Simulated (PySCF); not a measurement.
# COY (charge +3): what the fields show

```xyz
3

Y     0.0000    0.0000   -0.8301
C     0.0000    0.0000    1.6842
O     0.0000    0.0000    2.7951
```

Core potentials replace the inner electrons of Y.

Computed with PySCF, RKS PBE0, Y def2-SVP with ECP28, C def2-SVP, O def2-SVP; non-relativistic Hamiltonian with scalar-relativistic core potentials where named; density fitting.

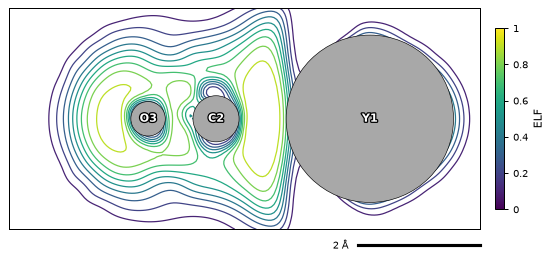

Figure 1. Electron localisation function on a plane that holds the molecular axis. Grey discs cover the atomic cores.

**Read the bonding off the picture.**

The plane passes through Y, C and O nuclei. C–O (1.11 Å): the ELF peaks at about 0.80 between the atoms: a multiple bond. C–Y (2.51 Å): the ELF peaks at about 1 in the valence shell of C, 0.8 Å from its nucleus, and is about 0.40 at the midpoint. The ELF also peaks beside O3, away from the bonds: lone-pair regions.

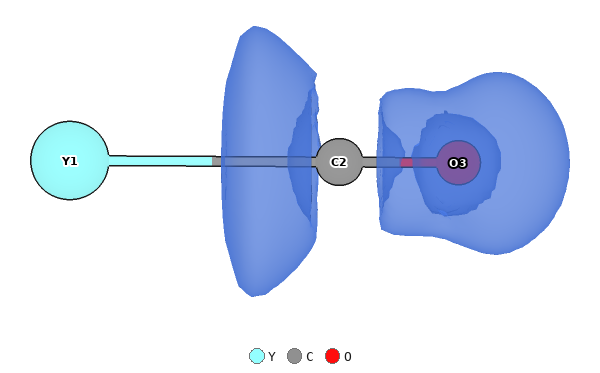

Figure 2. Isosurface of the electron localisation function at 0.75 (blue), seen from one side. Core shells and regions of very low density are left out.

**What do the ELF domains correspond to?**

The surface consists of one lobe of the valence shell of C pointing towards Y and one region on O in which the atom's valence shell and bonds are merged.

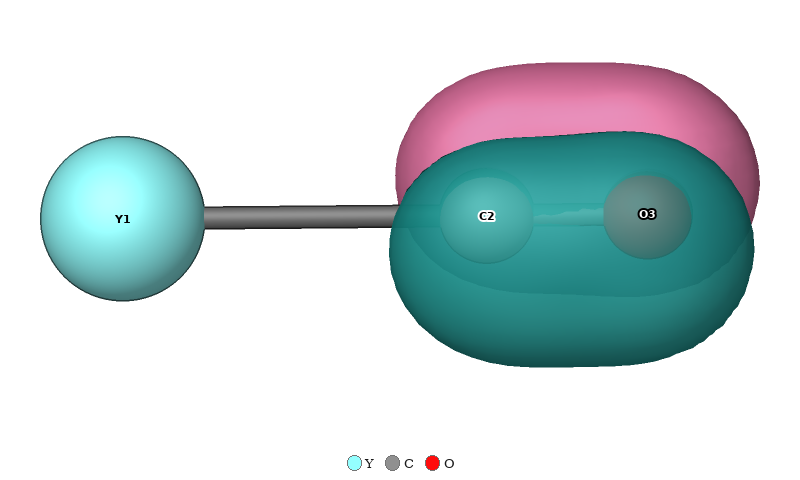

Figure 3. The HOMO at ±0.15 Å⁻³ᐟ² (teal and pink are the two phases), seen from one side.

**Describe this orbital and give its energy.**

By Hirshfeld shares it lies mainly on O3 (about 65 %) and C2 (about 35 %); π-bonding across O3–C2. It is one of a degenerate set, so its orientation is arbitrary. Its energy is −29.20 eV.
